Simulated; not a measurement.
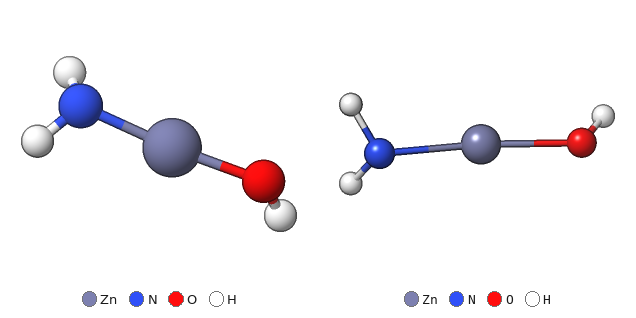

Both panels show the same species.

The geometry was computed by an optimisation with PBE0-D4/def2-TZVP.

Question: Give the formula.

Answer: H3NOZn, 6 atoms: 3 hydrogen, 1 nitrogen, 1 oxygen and 1 zinc.

Question: Count the bonded pairs by element.

Answer: 2 N–H, 1 N–Zn, 1 O–Zn, 1 O–H. Sticks follow a distance rule.

More results for the same structure follow; atom numbers are the same in all pictures, views and colours differ.

**Vibrations**

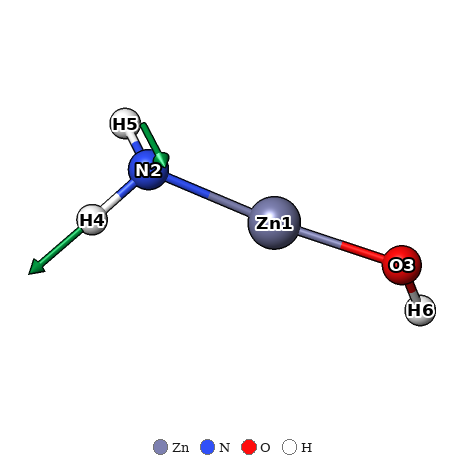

The arrows show one normal mode. Harmonic vibrations computed with RKS PBE0-D4/def2-TZVP at a stationary point of the same level.

Question: What kind of motion is it?

Answer: Mostly out-of-phase stretching of 2 N–H bonds.

Question: At what wavenumber does it lie?

Answer: 3650 cm⁻¹; it is mode 11 of 12 counted from the lowest.

**Thermal motion**

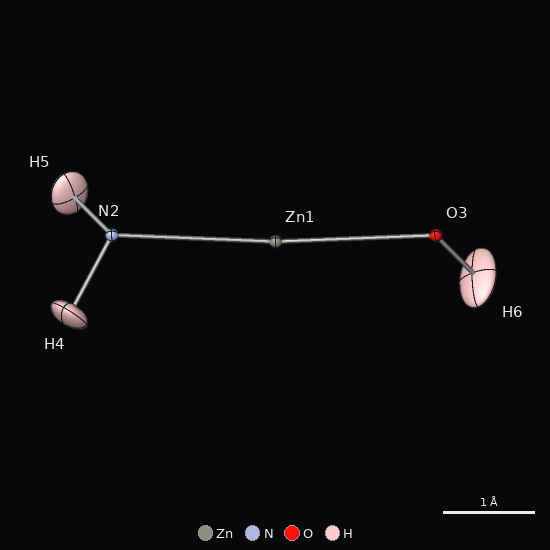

Displacement ellipsoids at the 50 % level, from the internal vibrations of the free molecule (harmonic, no overall translation or rotation; no half-axis is drawn under 0.075 Å). Vibrations computed with RKS PBE0-D4/def2-TZVP. Temperature: 0 K (zero-point motion alone).

Question: Which atom has the largest mean-square displacement?

Answer: H6, with U_eq = 0.0310 Å².

Question: Does H6 move more along its bond or across it?

Answer: Across it: the root-mean-square amplitude is 0.076 Å along the bond and up to 0.250 Å across, since bending and torsion are softer than stretching.

List U_eq and the three principal root-mean-square amplitudes for each kind of atom.

```
  atom  U_eq (Å²)   rms amplitudes (Å)
   Zn1    0.00036  0.011, 0.022, 0.022
    N2     0.0018  0.039, 0.040, 0.047
    O3     0.0018  0.036, 0.043, 0.046
H4, H5     0.0199  0.077, 0.150, 0.177
    H6     0.0310  0.075, 0.157, 0.250
```

**Charges**

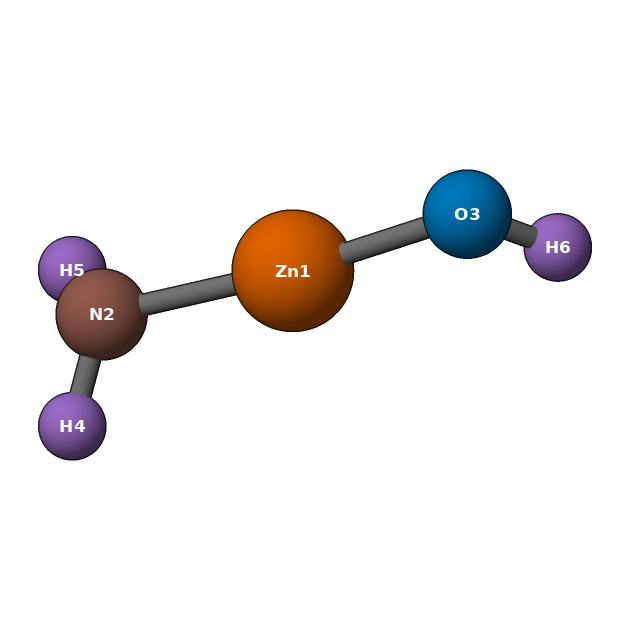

The questions are on Mulliken charges. Method: RKS PBE0-D4/def2-TZVP.

Question: Which atom carries the highest charge (most positive or least negative)?

Answer: Zn1 (0.55 e).

Question: And the lowest?

Answer: N2 (−0.70 e).

Give the Mulliken charges atom by atom.

```csv
atom,value (e)
Zn1,0.55
N2,−0.70
O3,−0.65
H4,0.24
H5,0.24
H6,0.32
```

Mulliken values depend strongly on the basis set and can even reverse the polarity of a bond.

Wall times with 6 atoms in the input: PBE0-D4/def2-TZVP relaxation, 7 s; PBE0-D4/def2-TZVP vibrational analysis, 35 s. They ran on 4 threads of Arm Neoverse V1. Launch command: `dft run in.yaml --threads 4 --pin off --events-out ev --progress --plain --max-ram 9574MiB`. This isn't a like-for-like benchmark. The hosts were shared with other jobs. The program was a development build.
